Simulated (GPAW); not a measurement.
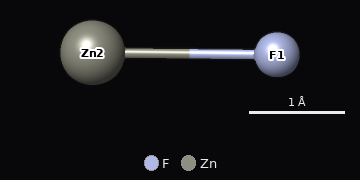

Fig. 1: The input geometry (ball-and-stick view, seen on its broad side; atoms are numbered from 1 in the order of the input). Sticks mark near contacts. Bond lengths as drawn: F–Zn 1.95 Å.

ZnF: property calculation

ZnF, multiplicity 2, SMILES [F][Zn], computed with SCAN/plane waves, UKS, scalar-relativistic datasets (GPAW 26.7.0).

The atoms were displaced at random from an optimised geometry.

Input (run.py)
```python
import numpy as np
from ase import Atoms
from ase.io import write
from ase.units import Bohr
from gpaw import GPAW, PW

# Set up the molecule
positions_bohr = np.array(
              [[ -1.537750,   0.542357,  -0.874378],
               [  1.585441,  -0.642887,   0.682614]])
atoms = Atoms(['F', 'Zn'], positions=positions_bohr * Bohr)
atoms.center(vacuum=4.5)
atoms.set_initial_magnetic_moments([0.5, 0.5])

# Ground state
gpaw_calc = GPAW(mode=PW(700),
                 convergence={'eigenstates': 1e-06},
                 nbands=-2,
                 eigensolver='etdm-fdpw',
                 maxiter=80,
                 occupations={'name': 'fermi-dirac', 'width': 0.0, 'fixmagmom': True},
                 xc='MGGA_X_SCAN+MGGA_C_SCAN',
                 symmetry='off',
                 txt='-')
atoms.calc = gpaw_calc

energy = atoms.get_potential_energy()
print(f'Energy                  {energy:.5f} eV')
print('Moments:', atoms.get_magnetic_moments().round(3))
write('density.cube', atoms, data=gpaw_calc.get_all_electron_density(gridrefinement=2) * Bohr**3)
```

Hardware: 1 thread of Arm Neoverse V2, 24 GiB of memory available, shared host.

Command:
```bash
python run.py
```

Output
```
__  _  _
 | _ |_)|_||  |
 |__||  | ||/\| - 26.7.0

units:  Angstrom and eV
cores:  1
OpenMP: False

Versions:
  Python: 3.12.14
  ASE:    3.29.0
  Numpy:  2.5.5
  Scipy:  1.18.1
  Libxc:  7.0.0

        _gpaw.cpython-312-aarch64-linux-gnu.so

Input parameters:
  mode=PW(ecut=700.0),
  convergence={'eigenstates': 1e-06},
  eigensolver=DirectOptimization(converge_unocc=False),
  maxiter=80,
  nbands=-2,
  occupations=Occupations(name='fermi-dirac', width=0.0, fixmagmom=True),
  symmetry=Symmetry(point_group=False, time_reversal=False),
  xc=XC(name='MGGA_X_SCAN+MGGA_C_SCAN')

Diagonalizing LCAO Hamiltonian
Converting LCAO to pw mode
       .-------------------------.
      /|                         |
     / |                         |
    /  |                         |
   /   |                         |
  /    |                         |
 *     |                         |
 |     |                         |
 |     |                         |
 |     |       F   Zn            |
 |     |                         |
 |     |                         |
 |     .-------------------------.
 |    /                         /
 |   /                         /
 |  /                         /
 | /                         /
 |/                         /
 *-------------------------*

Atoms  # Å, Bohr magnetons
|   | symbol |        x |        y |        z |    initial magnetic moments |
|---|--------|----------|----------|----------|-----------------------------|
| 0 |      F | 4.500000 | 5.127204 | 4.500000 | ( 0.0000,  0.0000,  0.5000) |
| 1 |     Zn | 6.152722 | 4.500000 | 5.323925 | ( 0.0000,  0.0000,  0.5000) |

Unit cell  # Å
| periodic |         x |        y |        z |   lengths |    angles |
|----------|-----------|----------|----------|-----------|-----------|
|       no | 10.652722 | 0.000000 | 0.000000 | 10.652722 | 90.000000 |
|       no |  0.000000 | 9.627204 | 0.000000 |  9.627204 | 90.000000 |
|       no |  0.000000 | 0.000000 | 9.823925 |  9.823925 | 90.000000 |

Number of symmetries: 1
Symmetry operations  # r_c * U_cc + t_c -> r_c
|   | kind |            matrix            |
|---|------|------------------------------|
| 0 |  E   |  1, 0, 0,  0, 1, 0,  0, 0, 1 |

BZ-sampling:
  Number of BZ points: 1
  Number of IBZ points: 1

  Monkhorst-Pack size: [1, 1, 1]
  Monkhorst-Pack shift: [0, 0, 0]

K-points  # in reciprocal-cell coordinates
|   |                                coordinates |     weight |
|---|--------------------------------------------|------------|
| 0 | (  0.00000000,   0.00000000,   0.00000000) | 1.00000000 |

Plane wave coefficients: 21192
Cutoff: 700.0 eV

Spin-components: 2 (collinear spins)
Bands:           12
Projectors:      11
Spin-degeneracy: 1
Datatype:        float64

  Storage: CPU
  Wave functions: 8_137_728 bytes (8_137_728 per core)
  Projectors: 7_459_584 bytes (7_459_584 per core)

Parallelization:
  kpt:    1
  domain: 1
  band:   1

Density:
  Valence electrons: 19.0
  Components: 2
  Grid points: [70 60 60]
  Charge: 0.0  # |e|

Potential:
  Grid points: [70 60 60]

species:
  F:
    name:    Fluorine
    Z:       9.0
    valence: 7
    core:    2
    charge:  0.0  # [|e|]
    file:    F.PBE.gz
    compensation charges:
      type: gauss
      rc: 0.20  # [Å]
      lmax: 2
    cutoffs:
      filter: 1.14  # [Å]
      core: 0.74  # [Å]
    projectors
    | kind |    occ | energy [eV] | rcut [Å] |
    |------|--------|-------------|----------|
    |   2s |  2.000 |     -29.898 |    0.635 |
    |   2p |  5.000 |     -11.110 |    0.635 |
    |    s |        |      -2.687 |    0.635 |
    |    p |        |      16.102 |    0.635 |
    |    d |        |       0.000 |    0.635 |

    Using partial waves for F as LCAO basis

  Zn:
    name:    Zinc
    Z:       30.0
    valence: 12
    core:    18
    charge:  0.0  # [|e|]
    file:    Zn.PBE.gz
    compensation charges:
      type: gauss
      rc: 0.37  # [Å]
      lmax: 2
    cutoffs:
      filter: 2.14  # [Å]
      core: 2.28  # [Å]
    projectors
    | kind |    occ | energy [eV] | rcut [Å] |
    |------|--------|-------------|----------|
    |   4s |  2.000 |      -5.977 |    1.286 |
    |   4p |  0.000 |      -1.117 |    1.270 |
    |   3d | 10.000 |     -10.142 |    1.180 |
    |    s |        |      21.234 |    1.286 |
    |    p |        |      26.095 |    1.270 |
    |    d |        |      17.070 |    1.180 |

    Using partial waves for Zn as LCAO basis

Reference energy: -51575.407438  # eV

eigensolver:
  DirOptPWFD
  Converge bands: occupied

density mixing:
  MSR1-Mixer
  Pratt-step length: 0.05
  Maximum mixing coefficient: 0.75
  Old densities: 10
  SVD Regularization: 0.005
  Good broyden scale: 1.0
  Trust region scale: 1.0
  Backstep threshold: 4.0
  History deletion threshold: 6.0
  Fourier metric: weight=20.0, sigma=0.015

occupation numbers:
  Fixed magnetic moment: 1.000
  # Zero width

poisson solver:
  ecut: 5600.0  # eV

xc functional:
  name: MGGA_X_SCAN+MGGA_C_SCAN with 2 nearest neighbor stencil

Initialization done in: 2.494 s

convergence criteria:
- Maximum integral of absolute [eigenst]ate change: 1e-06 eV^2 / valence electron
- Maximum [total energy] change in last 3 cyles: 0.0005 eV / valence electron
- Maximum integral of absolute [dens]ity change: 0.0001 electrons / valence electron
maximum number of iterations: 80

SCF iterations
|iter     |     time |      energy | eigst |  dens |  magmom |
|---------|----------|-------------|-------|-------|---------|
|iter:   1| 00:00:08 |  -11.844705 | +0.80 |       |  +1.0000|
|iter:   2| 00:00:13 |  -13.834854 | +0.31 | -0.81 |  +1.0000|
|iter:   3| 00:00:17 |  -15.374805 | -0.20 | -0.90 |  +1.0000|
|iter:   4| 00:00:22 |  -14.229714 | +0.52 | -0.99 |  +1.0000|
|iter:   5| 00:00:26 |  -15.683215 | -0.40 | -1.15 |  +1.0000|
|iter:   6| 00:00:31 |  -15.860514 | -0.59 | -1.47 |  +1.0000|
|iter:   7| 00:00:35 |  -15.910979 | -0.25 | -1.82 |  +1.0000|
|iter:   8| 00:00:40 |  -15.960811 | -0.34 | -1.67 |  +1.0000|
|iter:   9| 00:00:45 |  -15.740240 | +0.23 | -1.70 |  +1.0000|
|iter:  10| 00:00:49 |  -16.221937 | -0.97 | -1.44 |  +1.0000|
|iter:  11| 00:00:54 |  -16.230686 | -0.84 | -1.64 |  +1.0000|
|iter:  12| 00:00:58 |  -16.264268 | -1.36 | -1.67 |  +1.0000|
|iter:  13| 00:01:03 |  -16.256722 | -0.93 | -1.61 |  +1.0000|
|iter:  14| 00:01:08 |  -16.237963 | -0.65 | -1.60 |  +1.0000|
|iter:  15| 00:01:12 |  -16.231626 | -0.45 | -1.57 |  +1.0000|
|iter:  16| 00:01:17 |  -16.139681 | -0.31 | -1.61 |  +1.0000|
|iter:  17| 00:01:21 |  -16.302932 | -0.89 | -1.48 |  +1.0000|
|iter:  18| 00:01:26 |  -16.350069 | -1.81 | -1.61 |  +1.0000|
|iter:  19| 00:01:31 |  -16.353873 | -1.82 | -1.69 |  +1.0000|
|iter:  20| 00:01:35 |  -16.361857 | -2.33 | -1.83 |  +1.0000|
|iter:  21| 00:01:40 |  -16.351687 | -1.26 | -1.95 |  +1.0000|
|iter:  22| 00:01:44 |  -16.369890 | -1.77 | -1.84 |  +1.0000|
|iter:  23| 00:01:49 |  -16.376794 | -2.55 | -1.85 |  +1.0000|
|iter:  24| 00:01:54 |  -16.377530c| -2.42 | -1.85 |  +1.0000|
|iter:  25| 00:01:58 |  -16.378108c| -2.10 | -1.87 |  +1.0000|
|iter:  26| 00:02:03 |  -16.366005 | -1.35 | -1.96 |  +1.0000|
|iter:  27| 00:02:07 |  -16.383188 | -2.89 | -1.98 |  +1.0000|
|iter:  28| 00:02:12 |  -16.383815 | -3.08 | -2.35 |  +1.0000|
|iter:  29| 00:02:16 |  -16.379826c| -1.98 | -2.49 |  +1.0000|
|iter:  30| 00:02:21 |  -16.385126c| -3.09 | -2.55 |  +1.0000|
|iter:  31| 00:02:26 |  -16.385538c| -3.46 | -2.56 |  +1.0000|
|iter:  32| 00:02:30 |  -16.385894c| -3.22 | -2.55 |  +1.0000|
|iter:  33| 00:02:35 |  -16.379842c| -1.64 | -2.81 |  +1.0000|
|iter:  34| 00:02:40 |  -16.386065c| -3.14 | -2.67 |  +1.0000|
|iter:  35| 00:02:44 |  -16.386249c| -3.61 | -2.99 |  +1.0000|
|iter:  36| 00:02:49 |  -16.386271c| -3.17 | -3.25 |  +1.0000|
|iter:  37| 00:02:53 |  -16.386284c| -2.94 | -3.02 |  +1.0000|
|iter:  38| 00:02:58 |  -16.386597c| -3.48 | -2.86 |  +1.0000|
|iter:  39| 00:03:03 |  -16.386741c| -3.57 | -2.91 |  +1.0000|
|iter:  40| 00:03:07 |  -16.386743c| -3.30 | -3.01 |  +1.0000|
|iter:  41| 00:03:12 |  -16.386833c| -3.36 | -3.07 |  +1.0000|
|iter:  42| 00:03:16 |  -16.386335c| -2.82 | -3.05 |  +1.0000|
|iter:  43| 00:03:21 |  -16.386959c| -3.96 | -2.73 |  +1.0000|
|iter:  44| 00:03:26 |  -16.387000c| -4.23 | -2.89 |  +1.0000|
|iter:  45| 00:03:30 |  -16.387019c| -4.08 | -2.91 |  +1.0000|
|iter:  46| 00:03:35 |  -16.387035c| -4.11 | -2.94 |  +1.0000|
|iter:  47| 00:03:39 |  -16.387064c| -4.55 | -2.96 |  +1.0000|
|iter:  48| 00:03:44 |  -16.387076c| -4.68 | -3.27 |  +1.0000|
|iter:  49| 00:03:48 |  -16.387078c| -4.47 | -3.21 |  +1.0000|
|iter:  50| 00:03:53 |  -16.387084c| -4.67 | -3.23 |  +1.0000|
|iter:  51| 00:03:58 |  -16.387086c| -4.48 | -3.14 |  +1.0000|
|iter:  52| 00:04:02 |  -16.387088c| -4.41 | -3.57 |  +1.0000|
|iter:  53| 00:04:07 |  -16.387099c| -5.01 | -3.90 |  +1.0000|
|iter:  54| 00:04:11 |  -16.387104c| -5.70 | -4.45c|  +1.0000|
|iter:  55| 00:04:16 |  -16.387105c| -5.21 | -4.22c|  +1.0000|
|iter:  56| 00:04:21 |  -16.387106c| -5.24 | -3.83 |  +1.0000|
|iter:  57| 00:04:25 |  -16.387104c| -4.77 | -3.72 |  +1.0000|
|iter:  58| 00:04:30 |  -16.387110c| -5.82 | -3.61 |  +1.0000|
|iter:  59| 00:04:34 |  -16.387110c| -5.93 | -3.68 |  +1.0000|
|iter:  60| 00:04:39 |  -16.387111c| -6.07c| -3.72 |  +1.0000|
|iter:  61| 00:04:44 |  -16.387110c| -5.32 | -3.70 |  +1.0000|
|iter:  62| 00:04:48 |  -16.387112c| -6.10c| -3.68 |  +1.0000|
|iter:  63| 00:04:53 |  -16.387112c| -5.91 | -3.69 |  +1.0000|
|iter:  64| 00:04:57 |  -16.387112c| -6.08c| -3.66 |  +1.0000|
|iter:  65| 00:05:02 |  -16.387112c| -5.88 | -3.75 |  +1.0000|
|iter:  66| 00:05:07 |  -16.387113c| -6.48c| -4.14c|  +1.0000|

Converged in 66 steps
SCF loop duration: 304.067 s (4.607 s/step)
Energy contributions relative to reference atoms: (reference = -51575.407438)

Energy contributions:
  Kinetic:          18.228175
  Coulomb:         -15.464327
  Zero:              0.121411
  External:          0.000000
  Xc:              -19.272372
  Entropy:           0.000000
  Spinorbit:         0.000000
  ----------------------------
  Free energy:     -16.387113
  Extrapolated:    -16.387113

dipole moment: (0.650109, -0.247882, 0.325171)  # |e|*Ang

Total magnetic moment: (0.000000, 0.000000, 1.000000)

Local magnetic moments
|        x |        y |        z |
|----------|----------|----------|
| 0.000000 | 0.000000 | 0.129132 |  # F    0
| 0.000000 | 0.000000 | 0.384685 |  # Zn   1

Fermi levels: -3.523, -6.066
Eigenvalues  # (at kpt = [0.000, 0.000, 0.000])
| band index |      eig [eV] | occ [0-1] |      eig [eV] | occ [0-1] |
|------------|---------------|-----------|---------------|-----------|
|          0 |       -28.094 |     1.000 |       -27.699 |     1.000 |
|        ... |               |           |               |           |
|          2 |       -11.915 |     1.000 |       -11.763 |     1.000 |
|          3 |       -11.915 |     1.000 |       -11.763 |     1.000 |
|          4 |       -11.819 |     1.000 |       -11.681 |     1.000 |
|          5 |       -11.818 |     1.000 |       -11.681 |     1.000 |
|          6 |        -9.307 |     1.000 |        -8.580 |     1.000 |
|          7 |        -7.843 |     1.000 |        -7.692 |     1.000 |
|          8 |        -7.841 |     1.000 |        -7.687 |     1.000 |
|          9 |        -6.452 |     1.000 |        -4.281 |     0.000 |
|         10 |        -0.624 |     0.000 |         0.023 |     0.000 |
|         11 |        -0.620 |     0.000 |         0.028 |     0.000 |

Gap: 3.658 eV
Transition (v -> c):
  (s=1, k=0, n=9, [0.00, 0.00, 0.00]) -> (s=0, k=0, n=10, [0.00, 0.00, 0.00])
No difference between direct/indirect transitions
vacuum-level: 0.225  # V
Energy                  -16.38711 eV
Moments: [0.129 0.385]
```

Key numbers

```csv
quantity,value
outcome,converged
energy relative to the program's reference atoms,−16.3871 eV
dipole moment,3.69 D
wall time,5.1 min
peak memory,1.1 GiB
```

Settings chosen away from the usual ones: nbands set to -2; ecut set to 700 (from 600).
